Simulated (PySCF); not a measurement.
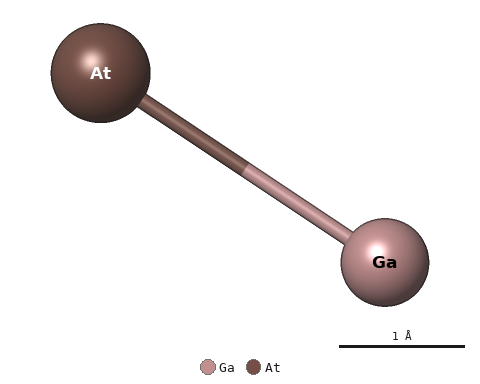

A diatomic species, drawn at its HF/cc-pVDZ(-PP) bond length. The species is neutral and a spin singlet. Program: PySCF 2.14.0; Ga cc-pVDZ-PP with ECP10, At cc-pVDZ-PP with ECP60; scalar-relativistic core potentials.

Give the equilibrium distance, the harmonic wavenumber and the dissociation energy to ground-configuration atoms with HF/cc-pVDZ(-PP); LDA/cc-pVDZ(-PP); PBE/cc-pVDZ(-PP); r2SCAN/cc-pVDZ(-PP).

The species is GaAt.

```tsv
level	r_e (Å)	ω_e (cm⁻¹)	D_e (eV)
HF/cc-pVDZ(-PP)	2.733	183	2.40
LDA/cc-pVDZ(-PP)	2.664	199	4.19
PBE/cc-pVDZ(-PP)	2.717	187	3.65
r2SCAN/cc-pVDZ(-PP)	2.689	194	3.55
```
